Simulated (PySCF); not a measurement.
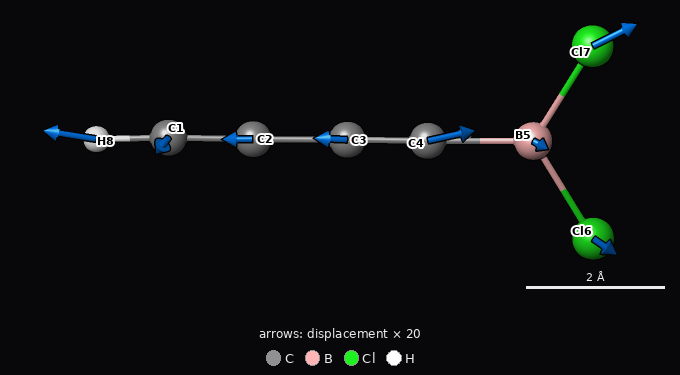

A relaxation of C4HBCl2. The starting structure is drawn; blue arrows show the displacements, magnified 20 times. The two geometries are superimposed by the best rigid fit.

Style: ball-and-stick. Shown at a tilt.

The start comes from GFN2-xTB. Its atoms were then displaced at random by about 0.01 Å.

Level of theory: PBE0-D3(BJ)/def2-SVP geometry optimisation, gas phase (PySCF 2.14.0, density-fitted response routines). 

### What happened in the run?

The atom that moves furthest after the best rigid fit is H8 (0.042 Å). By element the largest moves are H 0.042 Å, Cl 0.038 Å, C 0.037 Å, B 0.014 Å. Near-neighbour distances that change, for instance: C3–C4 1.165 → 1.226 Å, B5–Cl7 1.717 → 1.747 Å, C1–H8 1.046 → 1.075 Å, C4–B5 1.533 → 1.509 Å. Bond angles that change, for instance: C2–C1–H8 177.1° → 179.4°. Over 9 geometry steps the energy falls by 25.0 kJ/mol. Cost: 46 s on 1 thread of Arm Neoverse V1 (shared host).
